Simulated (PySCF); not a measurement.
# C7H7ClO: runs on many settings, part 2 of 2

PySCF 2.14.0. Atoms count from 0. The steps go on from the part before.

## (6) Indirect couplings: PBE0/MINI

Job settings and geometry (Å):

```
{"job": {"kind": "j", "xc": "PBE0", "basis": "MINI", "scf": {"conv": 0.001, "guess": "1e", "max_cycle": 52}}, "charge": 0, "multiplicity": 1}
C      3.049389     0.700185    -0.132547
C      1.943818     0.509077     0.281888
C      0.604466     0.251350     0.767620
C      0.179426    -1.207086     0.622686
O     -0.212765    -1.595151    -0.658170
C     -1.230710    -1.253700     0.236495
C     -1.760282     0.160262     0.091849
C     -0.499660     1.032702     0.016957
Cl    -0.039378     1.304811    -1.691439
H      4.016518     0.879064    -0.496388
H      0.556191     0.510699     1.833580
H      0.666173    -1.957502     1.233372
H     -1.901372    -2.050521     0.533115
H     -2.350609     0.418057     0.973410
H     -2.378493     0.280928    -0.796583
H     -0.650311     2.025769     0.440227
```

With the program's defaults for keys left out, this is: PBE0/MINI indirect spin-spin coupling, non-relativistic, gas phase.

The log of the run:

```text
final grid: 139016 points
cycle   1  E = -755.8024465568  dE =  7.904e+00  |g| = 5.648e+00  |ddm| = 3.602e+01
cycle   2  E = -750.6730695539  dE =  5.129e+00  |g| = 4.665e+00  |ddm| = 3.594e+01
cycle   3  E = -779.4443756030  dE = -2.877e+01  |g| = 4.296e+00  |ddm| = 2.653e+01
cycle   4  E = -799.9711344555  dE = -2.053e+01  |g| = 1.332e+00  |ddm| = 1.344e+01
cycle   5  E = -792.6238316969  dE =  7.347e+00  |g| = 3.173e+00  |ddm| = 6.582e+00
cycle   6  E = -800.0211360877  dE = -7.397e+00  |g| = 1.331e+00  |ddm| = 5.521e+00
cycle   7  E = -799.3098636977  dE =  7.113e-01  |g| = 1.771e+00  |ddm| = 1.688e+00
cycle   8  E = -799.2632713244  dE =  4.659e-02  |g| = 1.789e+00  |ddm| = 1.035e-01
cycle   9  E = -799.2777362410  dE = -1.446e-02  |g| = 1.794e+00  |ddm| = 1.489e+00
cycle  10  E = -799.8125877312  dE = -5.349e-01  |g| = 1.478e+00  |ddm| = 1.388e+00
cycle  11  E = -800.6577641562  dE = -8.452e-01  |g| = 5.501e-01  |ddm| = 3.349e+00
cycle  12  E = -800.7476421652  dE = -8.988e-02  |g| = 1.474e-01  |ddm| = 9.460e-01
cycle  13  E = -800.7470504310  dE =  5.917e-04  |g| = 1.592e-01  |ddm| = 4.040e-01
cycle  14  E = -800.7546121420  dE = -7.562e-03  |g| = 9.624e-03  |ddm| = 2.072e-01
cycle  15  E = -800.7546414718  dE = -2.933e-05  |g| = 2.879e-03  |ddm| = 2.021e-02
converged SCF energy = -800.7546414718

Indirect spin-spin couplings (Hz)
  i      j    bonds     total        FC       PSO       DSO        SD
  0 C    9 H    1    138.426   138.734    -1.173     0.865         -
  0 C   10 H    3      3.717     3.936     0.117    -0.336         -
  0 C   11 H    4     -0.357    -0.121    -0.110    -0.126         -
  0 C   12 H    5     -0.265     0.018     0.019    -0.303         -
  0 C   13 H    5     -0.238     0.000     0.041    -0.280         -
  0 C   15 H    4     -0.442    -0.177    -0.078    -0.187         -
  1 C    9 H    2     12.100     9.065     4.035    -1.000         -
  1 C   10 H    2     -8.095    -8.246     0.012     0.139         -
  1 C   11 H    3      0.376     0.190     0.099     0.087         -
  1 C   12 H    4     -0.156     0.039     0.127    -0.322         -
  1 C   13 H    4     -0.247    -0.130     0.121    -0.238         -
  1 C   14 H    4     -0.356    -0.195     0.108    -0.269         -
  1 C   15 H    3      0.567     0.421     0.106     0.040         -
  2 C    9 H    3      1.249     1.618    -0.012    -0.357         -
  2 C   10 H    1     74.990    73.318     0.213     1.459         -
  2 C   11 H    2      1.487     1.512    -0.039     0.013         -
  2 C   12 H    3     -0.028     0.252     0.072    -0.352         -
  2 C   13 H    3      0.263     0.233     0.014     0.016         -
  2 C   14 H    3      2.393     2.613     0.084    -0.303         -
  2 C   15 H    2     -1.628    -1.777    -0.023     0.172         -
  3 C    9 H    4     -1.149    -0.975     0.001    -0.175         -
  3 C   10 H    2     -3.868    -4.082    -0.034     0.248         -
  3 C   11 H    1    100.057    98.646    -0.107     1.518         -
  3 C   12 H    2     -1.547    -1.406     0.046    -0.187         -
  3 C   13 H    3      0.030     0.166    -0.022    -0.114         -
  3 C   14 H    3      3.182     3.550    -0.003    -0.365         -
  3 C   15 H    3      3.043     3.265     0.066    -0.287         -
  4 O   10 H    3      0.474     0.243     0.005     0.226         -
  4 O   11 H    2     -3.122    -2.659    -0.549     0.086         -
  4 O   12 H    2     -3.141    -2.647    -0.588     0.094         -
  4 O   13 H    3      0.302     0.039     0.028     0.236         -
  4 O   14 H    3      0.475     0.658    -0.175    -0.008         -
  5 C    9 H    5     -0.271    -0.001    -0.004    -0.266         -
  5 C   10 H    3      0.064     0.146    -0.024    -0.058         -
  5 C   11 H    2     -1.491    -1.331     0.037    -0.197         -
  5 C   12 H    1     98.080    96.667    -0.058     1.471         -
  5 C   13 H    2     -3.095    -3.185    -0.066     0.156         -
  5 C   14 H    2     -3.723    -3.852    -0.004     0.133         -
  5 C   15 H    3      3.200     3.440     0.055    -0.295         -
  6 C    9 H    5     -0.184     0.049     0.020    -0.253         -
  6 C   10 H    3      0.160     0.193    -0.045     0.012         -
  6 C   11 H    3     -0.188     0.186     0.028    -0.402         -
  6 C   12 H    2      1.410     1.611    -0.104    -0.097         -
  6 C   13 H    1     72.942    71.682     0.039     1.221         -
  6 C   14 H    1     78.338    77.034     0.037     1.267         -
  6 C   15 H    2     -1.748    -1.704    -0.112     0.068         -
  7 C    9 H    4     -1.142    -0.932     0.002    -0.212         -
  7 C   10 H    2     -3.359    -3.558    -0.023     0.221         -
  7 C   11 H    3      2.110     2.407     0.045    -0.342         -
  7 C   12 H    3      2.299     2.608     0.038    -0.346         -
  7 C   13 H    2     -2.907    -2.962    -0.088     0.143         -
  7 C   14 H    2     -3.286    -3.374    -0.077     0.165         -
  7 C   15 H    1     85.728    84.553    -0.320     1.495         -
  9 H   10 H    4     -2.681    -1.530     0.153    -1.304         -
  9 H   11 H    5     -0.603     0.039     0.037    -0.679         -
  9 H   12 H    6     -0.864    -0.002     0.150    -1.013         -
  9 H   13 H    6     -0.827    -0.007     0.155    -0.975         -
  9 H   14 H    6     -0.913    -0.071     0.122    -0.965         -
  9 H   15 H    5     -0.716     0.071     0.059    -0.846         -
 10 H   11 H    3      0.723     0.551     0.003     0.170         -
 10 H   12 H    4     -0.714     0.092     0.223    -1.029         -
 10 H   13 H    4      0.261    -0.149    -0.150     0.560         -
 10 H   14 H    4     -1.424    -0.238     0.413    -1.598         -
 10 H   15 H    3      3.455     2.674    -0.162     0.944         -
 11 H   12 H    3     -0.116     0.282     0.004    -0.402         -
 11 H   13 H    4     -0.873     0.047     0.238    -1.158         -
 11 H   14 H    4     -1.430     0.093     0.433    -1.956         -
 11 H   15 H    4     -0.748     0.451     0.424    -1.623         -
 12 H   13 H    3      0.557     0.576    -0.001    -0.018         -
 12 H   14 H    3     -0.194     0.238     0.173    -0.605         -
 12 H   15 H    4     -0.776     0.435     0.392    -1.604         -
 13 H   14 H    2     -9.399    -8.574     0.545    -1.371         -
 13 H   15 H    3      3.433     2.858    -0.166     0.741         -
 14 H   15 H    3     -0.003     0.497     0.216    -0.717         -
```

Run time: 5.2 s. Hardware: 1 thread of Intel Xeon Gold 6455B, shared host; peak memory 0.57 GiB.

A normal end doesn't make this result sound: the SCF threshold of 0.001 Eh is far too loose; the basis MINI is minimal. Its HOMO lies at -8.61 eV, against -7.40 eV in step 2 (PBE0/pcSseg-1), a different level, so the two don't compare directly.

## (7) Side by side: electronic excitations

Excitations and ground-state properties, with basis size and wall time:

```csv
run,lowest singlet (eV),brightest (eV),f,gap (eV),α (Å³),μ (D),functions,time
PBE0/def2-SVPD,6.49,7.02,0.006,7.85,13.27,3.61,246,42 s
KT3/6-311G**,5.72,6.38,0.028,5.66,12.02,3.40,212,55 s
HCTH407/def2-SVPD,5.63,6.20,0.019,5.60,13.65,3.46,246,78 s
```

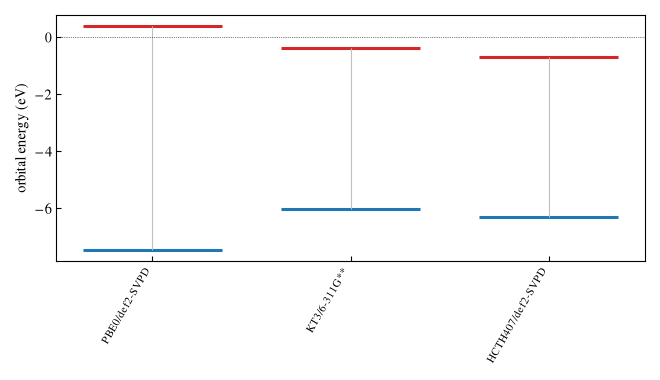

HOMO (blue) and LUMO (red) run by run.

## (8) Summary of results

What follows sums up all 2 parts.

| quantity | value |
| --- | --- |
| ¹³C shifts against TMS (PBE0/pcSseg-1) | 83.8, 82.9, 62.4, 57.9, 53.8, 41.8, 41.8 ppm |
| ¹H shifts against TMS (PBE0/pcSseg-1) | 4.10, 3.23, 3.17, 2.87, 2.51, 1.97, 1.85 ppm |
| ¹⁷O shifts against H2O (PBE0/pcSseg-1) | 32.9 ppm |
| ³⁵Cl shifts against HCl (PBE0/pcSseg-1) | 226 ppm |
| surface potential, least and greatest | -1.64 V and 1.28 V |
| lowest singlet (PBE0/def2-SVPD) | 6.49 eV (191 nm), f = 0.000 |
| brightest single state of those computed | state 5, 7.02 eV, f = 0.006 |
| lowest triplet | 5.34 eV |
| range of the lowest singlet | 5.63 to 6.49 eV |
| property runs in this session | 5, of which 0 failed and 1 gave unsound results |

Single values in the summary come from the first run of each kind that ended normally (PBE0/pcSseg-1; PBE0/def2-SVPD), which need not be the best level. H15 (hydrogen on an sp3 CH bonded to Cl) lies farthest downfield among hydrogen, at 4.10 ppm; its carbon carries Cl, which withdraws density. At PBE0/pcSseg-1: The largest span, 506 ppm, is at Cl8, where the paramagnetic term is -422 ppm. The first singlet state (HOMO→LUMO 0.41, HOMO→LUMO+1 0.24) lies at 6.49 eV and is dark; of the 6 states computed, the strongest absorption comes from state 5 at 7.02 eV. The lowest triplet lies 1.15 eV below the lowest singlet (triplets in Tamm-Dancoff, singlets in full TDDFT). The lowest singlet runs from 5.63 eV (HCTH407/def2-SVPD) to 6.49 eV (PBE0/def2-SVPD), while the orbital gap spans 5.60 to 7.85 eV. The lowest state need not be the same one in every run.
